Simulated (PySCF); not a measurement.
**Run report: C2H6AlCl3O, geometry relaxation (part 1 of 2)**

- system: C2H6AlCl3O, SMILES C[O+](C)[Al-]([Cl])([Cl])[Cl]
- method: PBE0-D3(BJ)/ma-def2-SVP geometry optimisation, gas phase (PySCF 2.14.0)

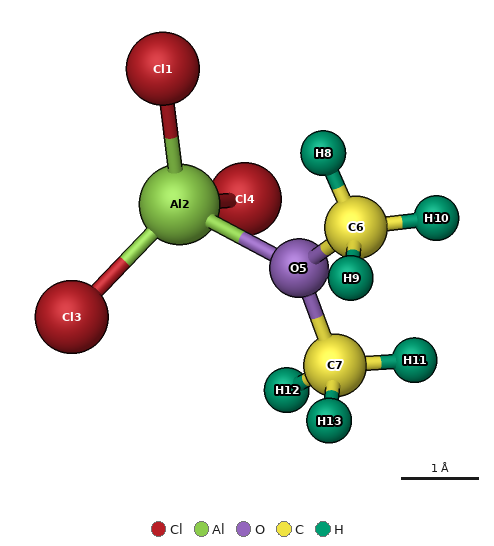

Fig. 1: The structure as given in the input (ball-and-stick view, seen at a tilt; atoms are numbered from 1 in the order of the input). Sticks mark near contacts. Bond lengths as drawn: Al–Cl 2.05 to 2.06 Å, Al–O 2.04 Å, C–H 1.09 Å and C–O 1.42 Å.

Key numbers:

```tsv
quantity	value
outcome	converged
total energy	−1776.979505 hartree
dipole moment	6.60 D
point group	C1
hardware	1 CPU thread, shared host
wall time	4.7 min
peak memory	0.71 GiB
```

Input:
```
{"job": {"xc": "PBE0", "basis": "ma-def2-SVP", "d3": "d3bj", "grid": 1, "kind": "geom"}, "charge": 0, "multiplicity": 1}
Cl     1.954400    -0.308566    -0.556854
Al     0.000048    -0.020877     0.002003
Cl    -0.751097     1.894551    -0.082910
Cl    -1.332676    -1.549800    -0.357600
O      0.156338    -0.207892     2.030758
C      1.296374    -0.500240     2.816532
C     -1.020981    -0.074648     2.806715
H      2.142167    -0.587943     2.138542
H      1.480581     0.305536     3.532973
H      1.156778    -1.443270     3.352672
H     -1.236240    -1.006938     3.336190
H     -1.835029     0.148143     2.118633
H     -0.913878     0.743891     3.523987
```

The first line tells a small driver script what to run in PySCF; the rest is the geometry in Å.

Launch command:
```bash
OMP_NUM_THREADS=1 python <driver script> task.json out
```

The program's output:
```
step   0  E = -1776.97220715  max force = 0.026228
step   1  E = -1776.97603218  max force = 0.027262
step   2  E = -1776.97747956  max force = 0.013269
step   3  E = -1776.97879390  max force = 0.003875
step   4  E = -1776.97873221  max force = 0.003130
step   5  E = -1776.97894979  max force = 0.001472
step   6  E = -1776.97899177  max force = 0.001470
step   7  E = -1776.97900770  max force = 0.001088
step   8  E = -1776.97903109  max force = 0.000352
step   9  E = -1776.97909603  max force = 0.000326
step  10  E = -1776.97920026  max force = 0.000425
step  11  E = -1776.97928804  max force = 0.000757
step  12  E = -1776.97935865  max force = 0.001101
step  13  E = -1776.97938331  max force = 0.000991
step  14  E = -1776.97937815  max force = 0.002420
step  15  E = -1776.97945671  max force = 0.000728
step  16  E = -1776.97944621  max force = 0.000329
step  17  E = -1776.97947742  max force = 0.000637
step  18  E = -1776.97949646  max force = 0.000529
step  19  E = -1776.97950459  max force = 0.000233
optimisation converged
```

Trajectory as extended XYZ (Å, eV, eV/Å), 20 frames, from step=0 to step=19:
```
13
Properties=species:S:1:pos:R:3:forces:R:3 step=0 energy=-48353.87668
Cl    1.9544   -0.3086   -0.5568    1.1926  -0.1702  -0.3766
Al    0.0001   -0.0209    0.0020    0.0763  -0.1220   1.3487
Cl   -0.7511    1.8945   -0.0829   -0.4140   1.0409  -0.1029
Cl   -1.3327   -1.5498   -0.3576   -0.7469  -0.8481  -0.2869
O     0.1563   -0.2079    2.0308   -0.0530   0.0315  -0.3325
C     1.2964   -0.5002    2.8165    0.2262  -0.0158  -0.2314
C    -1.0210   -0.0746    2.8067   -0.2350   0.0635  -0.1937
H     2.1422   -0.5879    2.1385    0.2549  -0.0220  -0.1585
H     1.4806    0.3055    3.5330   -0.0176   0.2404   0.1270
H     1.1568   -1.4433    3.3527   -0.1047  -0.2360   0.0868
H    -1.2362   -1.0069    3.3362   -0.0007  -0.2549   0.0749
H    -1.8350    0.1481    2.1186   -0.2629   0.0679  -0.0742
H    -0.9139    0.7439    3.5240    0.0848   0.2247   0.1192
13
Properties=species:S:1:pos:R:3:forces:R:3 step=1 energy=-48353.98076
Cl    2.0960   -0.4155   -0.4537   -0.1245   0.0143   0.0275
Al    0.0769   -0.1192    0.1793   -0.1889   0.1332  -1.4018
Cl   -0.7088    1.8586   -0.0640    0.0399  -0.1040  -0.0732
Cl   -1.2967   -1.6897   -0.3045    0.1236   0.1358  -0.0135
O     0.1327   -0.2036    1.9928    0.1364  -0.1168   1.2323
C     1.2868   -0.4549    2.7914    0.3002  -0.0807   0.2406
C    -1.0697   -0.0382    2.7467   -0.3140   0.0259   0.1657
H     2.1446   -0.5490    2.1162   -0.0342   0.0014   0.0039
H     1.4428    0.3870    3.4832   -0.0512  -0.0083  -0.0463
H     1.1450   -1.3905    3.3536   -0.0321   0.0224  -0.0279
H    -1.2863   -0.9668    3.2957    0.0537   0.0049  -0.0335
H    -1.8864    0.1743    2.0474    0.0452  -0.0044  -0.0182
H    -0.9510    0.8074    3.4408    0.0458  -0.0236  -0.0556
13
Properties=species:S:1:pos:R:3:forces:R:3 step=2 energy=-48354.02015
Cl    2.1220   -0.3026   -0.5146   -0.3403   0.0543   0.1544
Al    0.0775   -0.0087    0.0685   -0.0438  -0.1321   0.3516
Cl   -0.6997    1.9817   -0.1014    0.1350  -0.3231   0.0891
Cl   -1.2980   -1.5701   -0.4589    0.2221   0.2933   0.0533
O     0.1249   -0.2539    2.0495   -0.0019   0.1481  -0.6823
C     1.2935   -0.5099    2.8314   -0.1726   0.0210   0.0468
C    -1.0862   -0.0866    2.7948    0.1900  -0.0477   0.0311
H     2.1392   -0.6021    2.1397   -0.0372  -0.0034   0.0228
H     1.4533    0.3340    3.5223    0.0314  -0.0660  -0.0187
H     1.1488   -1.4488    3.3905    0.0504   0.0610  -0.0164
H    -1.2973   -1.0192    3.3424   -0.0280   0.0778  -0.0141
H    -1.8960    0.1246    2.0862    0.0404  -0.0268   0.0007
H    -0.9650    0.7620    3.4871   -0.0455  -0.0564  -0.0182
13
Properties=species:S:1:pos:R:3:forces:R:3 step=3 energy=-48354.05591
Cl    2.0823   -0.2243   -0.4681    0.0353   0.0108  -0.0265
Al    0.0577    0.0582    0.1061    0.0550  -0.1414   0.1993
Cl   -0.7002    2.0365    0.0040    0.0100   0.0084   0.0546
Cl   -1.3142   -1.4527   -0.4805   -0.0215   0.0348  -0.0477
O     0.1356   -0.2699    2.0232   -0.0538   0.0955  -0.1436
C     1.2940   -0.5397    2.8132    0.0145   0.0051  -0.0492
C    -1.0710   -0.1256    2.7765   -0.0028  -0.0023  -0.0176
H     2.1432   -0.6310    2.1281    0.0005  -0.0032  -0.0032
H     1.4591    0.2924    3.5130   -0.0023   0.0175   0.0138
H     1.1455   -1.4808    3.3622   -0.0170  -0.0120   0.0009
H    -1.2748   -1.0615    3.3159   -0.0031  -0.0141   0.0007
H    -1.8837    0.0808    2.0714   -0.0150  -0.0153   0.0021
H    -0.9645    0.7154    3.4763    0.0001   0.0163   0.0163
13
Properties=species:S:1:pos:R:3:forces:R:3 step=4 energy=-48354.05423
Cl    2.2040   -0.1703   -0.3964    0.1136  -0.0243   0.0087
Al    0.1759    0.1095    0.1423   -0.1481  -0.0030  -0.0692
Cl   -0.5422    2.1025    0.1187   -0.0113   0.1111  -0.0033
Cl   -1.2099   -1.3205   -0.5809   -0.0688  -0.0705  -0.0673
O     0.1101   -0.2892    2.0106    0.1203  -0.0261   0.1609
C     1.2417   -0.5622    2.8381    0.0237  -0.0085   0.0281
C    -1.1234   -0.1675    2.7237   -0.0536   0.0182  -0.0517
H     2.1110   -0.6572    2.1799    0.0273  -0.0043   0.0016
H     1.3881    0.2687    3.5434   -0.0040   0.0221   0.0095
H     1.0710   -1.5024    3.3816   -0.0107  -0.0136  -0.0025
H    -1.3285   -1.1091    3.2521    0.0155  -0.0194  -0.0028
H    -1.9156    0.0253    1.9928   -0.0115  -0.0030  -0.0244
H    -1.0542    0.6722    3.4293    0.0076   0.0212   0.0125
13
Properties=species:S:1:pos:R:3:forces:R:3 step=5 energy=-48354.06015
Cl    2.1857   -0.2071   -0.3970    0.0150  -0.0195   0.0120
Al    0.1494    0.0813    0.1349    0.0196   0.0696  -0.0530
Cl   -0.5557    2.0854    0.1074   -0.0034   0.0169  -0.0202
Cl   -1.2425   -1.3454   -0.5918   -0.0092  -0.0192   0.0168
O     0.1285   -0.2737    2.0168   -0.0235  -0.0757   0.0558
C     1.2539   -0.5401    2.8554    0.0119   0.0092  -0.0049
C    -1.1168   -0.1659    2.7139   -0.0021   0.0122   0.0146
H     2.1307   -0.6321    2.2060    0.0044   0.0048  -0.0014
H     1.3876    0.2939    3.5606   -0.0068  -0.0012  -0.0061
H     1.0809   -1.4810    3.3980    0.0004   0.0012  -0.0032
H    -1.3152   -1.1099    3.2417    0.0030   0.0000  -0.0024
H    -1.9028    0.0147    1.9725   -0.0003   0.0015  -0.0052
H    -1.0650    0.6768    3.4185   -0.0091   0.0003  -0.0027
13
Properties=species:S:1:pos:R:3:forces:R:3 step=6 energy=-48354.06129
Cl    2.2038   -0.1994   -0.3709   -0.0408   0.0035   0.0071
Al    0.1599    0.1056    0.1369    0.0255  -0.0414  -0.0189
Cl   -0.5317    2.1160    0.1122    0.0179  -0.0457   0.0169
Cl   -1.2352   -1.3172   -0.6044    0.0216   0.0355   0.0119
O     0.1219   -0.3094    2.0152   -0.0238   0.0756  -0.0538
C     1.2496   -0.5429    2.8603   -0.0071  -0.0086   0.0161
C    -1.1259   -0.1843    2.7051    0.0151  -0.0267   0.0217
H     2.1297   -0.6327    2.2144   -0.0117  -0.0004   0.0044
H     1.3696    0.3048    3.5518   -0.0035  -0.0034  -0.0025
H     1.0880   -1.4774    3.4175    0.0080   0.0114  -0.0003
H    -1.3267   -1.1190    3.2486   -0.0082   0.0156   0.0002
H    -1.9083   -0.0167    1.9563    0.0079  -0.0134   0.0000
H    -1.0774    0.6714    3.3945   -0.0009  -0.0020  -0.0026
13
Properties=species:S:1:pos:R:3:forces:R:3 step=7 energy=-48354.06173
Cl    2.2335   -0.2604   -0.3560   -0.0203  -0.0051   0.0141
Al    0.1891    0.0625    0.1274   -0.0213  -0.0010   0.0395
Cl   -0.4932    2.0748    0.0751    0.0096  -0.0114  -0.0038
Cl   -1.2068   -1.3619   -0.6030    0.0107   0.0122   0.0015
O     0.1176   -0.3010    2.0182    0.0189   0.0232  -0.0560
C     1.2367   -0.5086    2.8812   -0.0087  -0.0041   0.0063
C    -1.1393   -0.1775    2.6911    0.0070  -0.0122  -0.0166
H     2.1256   -0.5975    2.2476   -0.0018  -0.0024   0.0055
H     1.3380    0.3503    3.5614   -0.0033   0.0026  -0.0008
H     1.0799   -1.4364    3.4504    0.0058  -0.0004   0.0054
H    -1.3400   -1.1057    3.2451   -0.0015   0.0026   0.0068
H    -1.9129   -0.0279    1.9297    0.0026  -0.0071   0.0005
H    -1.1071    0.6881    3.3686    0.0023   0.0032  -0.0025
13
Properties=species:S:1:pos:R:3:forces:R:3 step=8 energy=-48354.06236
Cl    2.2615   -0.3007   -0.3242    0.0013  -0.0040   0.0040
Al    0.2158    0.0453    0.1304   -0.0140   0.0181   0.0077
Cl   -0.4458    2.0635    0.0686    0.0016   0.0129  -0.0110
Cl   -1.1835   -1.3643   -0.6178   -0.0056  -0.0134  -0.0050
O     0.1172   -0.3086    2.0162    0.0117  -0.0141  -0.0002
C     1.2233   -0.4806    2.9038   -0.0016   0.0031   0.0036
C    -1.1526   -0.1909    2.6655    0.0011   0.0031  -0.0018
H     2.1248   -0.5696    2.2885    0.0034  -0.0014   0.0014
H     1.2988    0.3942    3.5670   -0.0009   0.0016  -0.0016
H     1.0702   -1.3982    3.4899    0.0011  -0.0015   0.0036
H    -1.3465   -1.1082    3.2395    0.0034  -0.0005   0.0062
H    -1.9161   -0.0750    1.8883   -0.0005  -0.0054  -0.0038
H    -1.1461    0.6918    3.3213   -0.0011   0.0017  -0.0030
13
Properties=species:S:1:pos:R:3:forces:R:3 step=9 energy=-48354.06413
Cl    2.2784   -0.3579   -0.2958    0.0084   0.0035  -0.0125
Al    0.2315    0.0152    0.1298    0.0019   0.0120  -0.0020
Cl   -0.4061    2.0407    0.0472   -0.0021   0.0121  -0.0062
Cl   -1.1709   -1.3876   -0.6259   -0.0067  -0.0105  -0.0008
O     0.1160   -0.3257    2.0158    0.0020  -0.0167   0.0117
C     1.2149   -0.4366    2.9224   -0.0021   0.0010   0.0043
C    -1.1626   -0.2073    2.6473   -0.0047  -0.0004   0.0070
H     2.1263   -0.5276    2.3222    0.0014  -0.0014  -0.0025
H     1.2609    0.4639    3.5530    0.0014   0.0019  -0.0017
H     1.0758   -1.3352    3.5407   -0.0007   0.0006   0.0029
H    -1.3408   -1.1007    3.2625    0.0055   0.0008   0.0053
H    -1.9200   -0.1484    1.8577   -0.0022  -0.0055  -0.0017
H    -1.1841    0.7053    3.2605   -0.0022   0.0025  -0.0035
13
Properties=species:S:1:pos:R:3:forces:R:3 step=10 energy=-48354.06697
Cl    2.2815   -0.4010   -0.2839    0.0121   0.0074  -0.0218
Al    0.2359   -0.0083    0.1309    0.0216  -0.0056  -0.0186
Cl   -0.3780    2.0246    0.0392   -0.0063   0.0031   0.0075
Cl   -1.1723   -1.4033   -0.6300   -0.0067  -0.0044  -0.0005
O     0.1159   -0.3539    2.0156   -0.0110  -0.0049   0.0183
C     1.2125   -0.3849    2.9318    0.0019   0.0021   0.0033
C    -1.1680   -0.2393    2.6376   -0.0149  -0.0039   0.0174
H     2.1297   -0.4815    2.3415   -0.0008  -0.0003  -0.0054
H     1.2292    0.5478    3.5154    0.0021   0.0029  -0.0022
H     1.0945   -1.2541    3.5948   -0.0014   0.0034   0.0018
H    -1.3146   -1.0955    3.3115    0.0077   0.0023   0.0027
H    -1.9242   -0.2636    1.8449   -0.0010  -0.0045  -0.0008
H    -1.2252    0.7108    3.1885   -0.0033   0.0025  -0.0017
```

Hardware used: one thread of Arm Neoverse V2. The machine was shared with other jobs.
